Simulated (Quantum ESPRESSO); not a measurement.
# OCH3 on Zr(0001), fcc start, 2x2 cell: photoemission fingerprints, part 3 of 7

What would XPS and UPS show for OCH3 on Zr(0001), fcc start, 2x2 cell?

Quantum ESPRESSO 7.5; DFT, PBE, plane waves, ultrasoft GBRV pseudopotentials, scalar-relativistic.

So far, work function, upper face (eV): step 3 (the clean face: planar potential) 4.16.

## Step 5: Relaxation

System of this step: Zr16H3CO. The cell holds 21 atoms: 3 H, 1 C, 1 O and 16 Zr. Its edges and angles: a = 6.460 Å, b = 6.460 Å, c = 25.705 Å, α = 90.0°, β = 90.0°, γ = 60.0°. It derives from Zr. How the cell was made: adsorbate; added: OCH3; site: fcc; coverage 0.25 monolayer; cell: 2x2; on one face. Regions: ad, 5 atoms (3 H, 1 C and 1 O); L1, 4 atoms (4 Zr); L2, 4 atoms (4 Zr); L3, 4 atoms (4 Zr); rest, 4 atoms (4 Zr). Vacuum lies along c.

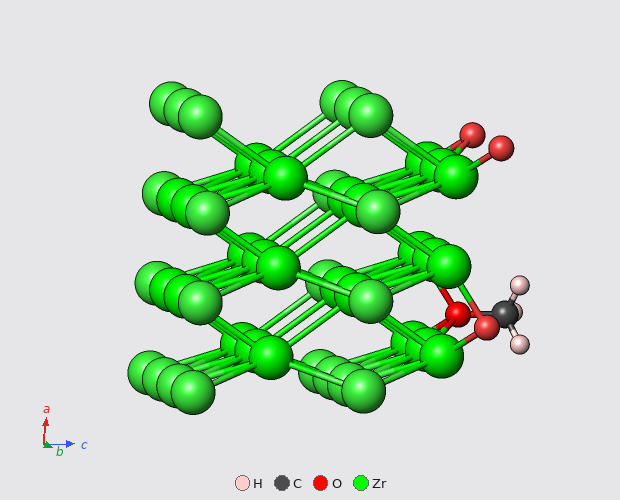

The cell of this step (hydrogen pink, carbon dark grey, oxygen red, zirconium green). Some periodic images of atoms are drawn too.

The cut or typed positions aren't at rest, and spectra shift with geometry, so the relaxation comes first. 8 atoms are held to stand for the bulk. A dipole correction cancels the field between unlike faces.

relax.in reads:

```
&control
  calculation = 'relax'
  prefix = 'pes'
  outdir = './tmp'
  pseudo_dir = './pp'
  tprnfor = .true.
  nstep = 45
  forc_conv_thr = 0.00117
  tefield = .true.
  dipfield = .true.
/
&system
  ibrav = 0
  nat = 21
  ntyp = 4
  ecutwfc = 40.0
  ecutrho = 200.0
  occupations = 'smearing'
  nbnd = 119
  smearing = 'fd'
  degauss = 0.00367
  edir = 3
  emaxpos = 0.98
  eopreg = 0.04
  eamp = 0.0
/
&electrons
  conv_thr = 1.3e-07
  mixing_beta = 0.3
  electron_maxstep = 120
  mixing_mode = 'local-TF'
/
&ions
/
ATOMIC_SPECIES
H 1.0080 h_pbe_v1.4.uspp.F.UPF
C 12.0110 c_pbe_v1.2.uspp.F.UPF
O 15.9990 o_pbe_v1.2.uspp.F.UPF
Zr 91.2240 zr_pbe_v1.uspp.F.UPF
CELL_PARAMETERS angstrom
 6.460000000 0.000000000 0.000000000
 3.230000000 5.594524108 0.000000000
 0.000000000 0.000000000 25.705000000
ATOMIC_POSITIONS crystal
H 0.329158982 0.166666667 0.708227971
H 0.011024779 0.325750797 0.708227971
H 0.167633235 0.007582537 0.708227971
C 0.167765147 0.166666667 0.693444855
O 0.169152264 0.166666667 0.638202684
Zr 0.000000000 0.000000000 0.593464307
Zr 0.500000000 0.000000000 0.593464307
Zr 0.000000000 0.500000000 0.593464307
Zr 0.500000000 0.500000000 0.593464307
Zr 0.833333333 0.333333333 0.492900214
Zr 0.333333333 0.333333333 0.492900214
Zr 0.833333333 0.833333333 0.492900214
Zr 0.333333333 0.833333333 0.492900214
Zr 0.000000000 0.000000000 0.392336121 0 0 0
Zr 0.500000000 0.000000000 0.392336121 0 0 0
Zr 0.000000000 0.500000000 0.392336121 0 0 0
Zr 0.500000000 0.500000000 0.392336121 0 0 0
Zr 0.833333333 0.333333333 0.291772029 0 0 0
Zr 0.333333333 0.333333333 0.291772029 0 0 0
Zr 0.833333333 0.833333333 0.291772029 0 0 0
Zr 0.333333333 0.833333333 0.291772029 0 0 0
K_POINTS automatic
6 6 1 0 0 0
```

On the command line:

```
$ OMP_NUM_THREADS=1 mpirun -n 4 pw.x -nk 4 -in relax.in > relax.out
```

What it wrote:

```text
[banner, memory and clock lines left out]
Program PWSCF v.7.5 starts

          URL

     Presently no symmetry can be used with electric field

     G-vector sticks info

     bravais-lattice index     =            0
     lattice parameter (alat)  =      12.2076  a.u.
     unit-cell volume          =    6269.1676 (a.u.)^3
     number of atoms/cell      =           21
     number of atomic types    =            4
     number of electrons       =       205.00
     number of Kohn-Sham states=          119
     kinetic-energy cutoff     =      40.0000  Ry
     charge density cutoff     =     200.0000  Ry
     scf convergence threshold =      1.3E-07
     mixing beta               =       0.3000
     number of iterations used =            8  local-TF  mixing
     energy convergence thresh.=      1.0E-04
     force convergence thresh. =      1.2E-03
     Exchange-correlation= SLA  PW   PBE  PBE
                           (   1   4   3   4   0   0   0)
     nstep                     =           45

     celldm(1)=  12.207631  celldm(2)=   0.000000  celldm(3)=   0.000000
     celldm(4)=   0.000000  celldm(5)=   0.000000  celldm(6)=   0.000000

     crystal axes: (cart. coord. in units of alat)
               a(1) = (   1.000000   0.000000   0.000000 )
               a(2) = (   0.500000   0.866025   0.000000 )
               a(3) = (   0.000000   0.000000   3.979102 )

     reciprocal axes: (cart. coord. in units 2 pi/alat)
               b(1) = (  1.000000 -0.577350  0.000000 )
               b(2) = (  0.000000  1.154701  0.000000 )
               b(3) = (  0.000000  0.000000  0.251313 )

     PseudoPot. # 1 for H  read from file:
     ./pp/h_pbe_v1.4.uspp.F.UPF
     Pseudo is Ultrasoft, Zval =  1.0
     Generated by new atomic code, or converted to UPF format
     Using radial grid of  615 points,  2 beta functions with:
                l(1) =   0
                l(2) =   0
     Q(r) pseudized with  8 coefficients,  rinner =    0.700

     PseudoPot. # 2 for C  read from file:
     ./pp/c_pbe_v1.2.uspp.F.UPF
     Pseudo is Ultrasoft + core correction, Zval =  4.0
     Generated by new atomic code, or converted to UPF format
     Using radial grid of  721 points,  4 beta functions with:
                l(1) =   0
[...]
Q(r) pseudized with  8 coefficients,  rinner =    1.100   1.100   1.100

     PseudoPot. # 3 for O  read from file:
     ./pp/o_pbe_v1.2.uspp.F.UPF
     Pseudo is Ultrasoft + core correction, Zval =  6.0
     Generated by new atomic code, or converted to UPF format
     Using radial grid of  737 points,  5 beta functions with:
[...]
Q(r) pseudized with  8 coefficients,  rinner =    0.900   0.900   0.900
[...]
Forces acting on atoms (cartesian axes, Ry/au):

[...]
atom   20 type  4   force =     0.00001344    0.00000157    0.01800985
     atom   21 type  4   force =    -0.00008966   -0.00122177    0.01891207

     Total force =     0.073070     Total SCF correction =     0.001026
     Energy error            =      7.4E-03 Ry
     Gradient error          =      3.2E-02 Ry/Bohr

     number of scf cycles    =   2
     number of bfgs steps    =   1

     energy             old  =   -1633.3817212548 Ry
     energy             new  =   -1633.3890836762 Ry

     CASE: energy            _new < energy            _old

     new trust radius        =       0.0457483980 bohr
     new conv_thr            =       0.0000000359 Ry

ATOMIC_POSITIONS (crystal)
[...]
Zr               0.8333408240        0.8333305828        0.4937253286
Zr               0.3333327410        0.8333148964        0.4941195613
[...]
Zr               0.8333333330        0.8333333330        0.2917720290    0   0   0
Zr               0.3333333330        0.8333333330        0.2917720290    0   0   0

     XML data file
     NEW-OLD atomic charge density approx. for the potential

     Check: negative core charge=   -0.000001

[...]
per-process dynamical memory:   667.6 Mb

     Self-consistent Calculation

[...]
total energy              =   -1633.39530770 Ry
     estimated scf accuracy    <       0.00000046 Ry

     iteration # 11     ecut=    40.00 Ry     beta= 0.30
     Davidson diagonalization with overlap
     ethr =  2.23E-10,  avg # of iterations =  1.9

     negative rho (up, down):  9.676E-01 0.000E+00

     Adding external electric field

     Computed dipole along edir(3) :
        Dipole                0.4304 Ry au,          1.0939 Debye
        Dipole field          0.0009 Ry au,

        Potential amp.       -0.0805 Ry
        Total length         46.6324 bohr

     total energy              =   -1633.39530772 Ry
     estimated scf accuracy    <       0.00000014 Ry

     iteration # 12     ecut=    40.00 Ry     beta= 0.30
     Davidson diagonalization with overlap
     ethr =  6.69E-11,  avg # of iterations =  2.4

     negative rho (up, down):  9.676E-01 0.000E+00

     Adding external electric field

     Computed dipole along edir(3) :
        Dipole                0.4319 Ry au,          1.0978 Debye
        Dipole field          0.0009 Ry au,

        Potential amp.       -0.0807 Ry
        Total length         46.6324 bohr

     End of self-consistent calculation

[...]
k = 0.3333 0.0000 0.0000 ( 26794 PWs)   bands (ev):

[...]
k = 0.3333 0.1925 0.0000 ( 26763 PWs)   bands (ev):

[...]
k = 0.3333-0.5774 0.0000 ( 26736 PWs)   bands (ev):

[...]
k = 0.3333-0.3849 0.0000 ( 26780 PWs)   bands (ev):

[...]
4.4185   4.5400   4.5849   4.6971   4.7560   4.7911   4.8690

          k =-0.5000 0.2887 0.0000 ( 26746 PWs)   bands (ev):

[...]
1.9769   2.0212   2.0803   2.0857   2.1686   2.6519   2.6701   2.8683
     2.8760   2.9218   2.9490   3.0050   3.0591   3.1844   3.1962   3.2589
     3.3015   3.3202   3.3781   3.5662   3.5731   3.6524   3.70
[key lines of the parts left out:]
the Fermi energy is     3.9010 ev
convergence has been achieved in  12 iterations
```

Run time: 52 min. Hardware: 4 MPI ranks of Arm Neoverse V1, shared host.

The run was cut off at its time limit.

[end of part 3 of 7]

[Logs are printed without paths, hosts, clocks, repeated set-up lines and the standing remarks that a program may print on its own settings, such as how far it seeks lower states.]

[Hosts, paths, dates, database ids (printed as entryN), source tags and the programs' standing remarks are cut or masked in the printed files.]

[Maps of the electrostatic potential energy from the unnamed code leave out the sawtooth potential of an applied field or a dipole correction, so their vacuum need not be flat; work functions include it.]
